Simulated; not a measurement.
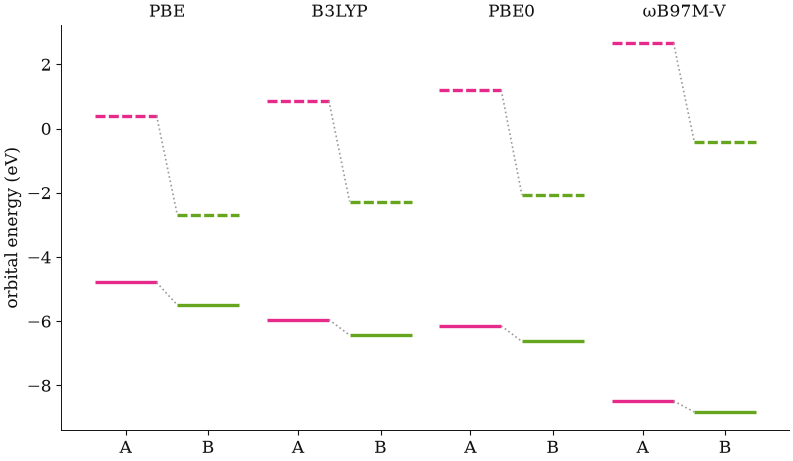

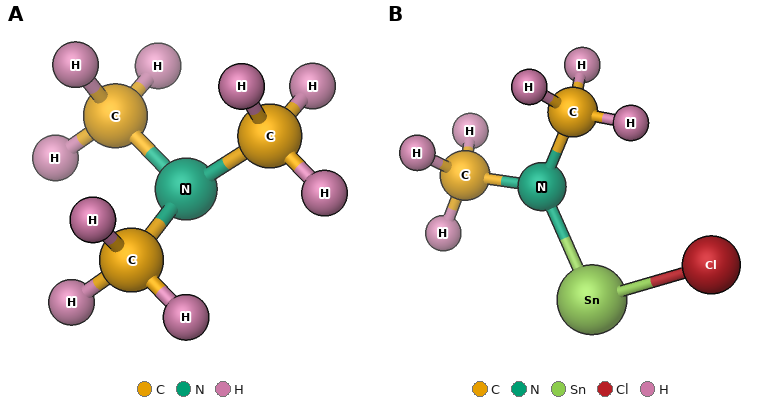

One change: A, C₃H₉N (SMILES CN(C)C), becomes B, C₂H₆ClNSn (SMILES C[N](C)[Sn][Cl]). CH₃ on N is replaced by SnCl (bound through Sn). HOMO (solid) and LUMO (dashed) computed in def2-TZVPP at PBE0-D4/def2-TZVP geometries, both minima by their frequencies, gas phase. Empty levels above zero depend strongly on the basis.

### What does the change do to HOMO and LUMO?

PBE: the HOMO falls by 0.70 eV, the LUMO falls by 3.09 eV, and the separation goes from 5.20 to 2.81 eV. B3LYP: the HOMO falls by 0.48 eV, the LUMO falls by 3.13 eV, and the separation goes from 6.81 to 4.16 eV. PBE0: the HOMO falls by 0.48 eV, the LUMO falls by 3.27 eV, and the separation goes from 7.35 to 4.56 eV. ωB97M-V: the HOMO falls by 0.34 eV, the LUMO falls by 3.06 eV, and the separation goes from 11.14 to 8.42 eV.

### Do the functionals agree on the effect?

They agree on the direction for both levels; the HOMO shift lies between −0.70 and −0.34 eV and the LUMO shift between −3.27 and −3.06 eV, while the separations themselves differ by up to 5.9 eV between functionals.

Known limits of this run: core potentials past krypton; spin-orbit coupling is left out, and with Sn it can shift these values; one conformer of each flexible molecule.
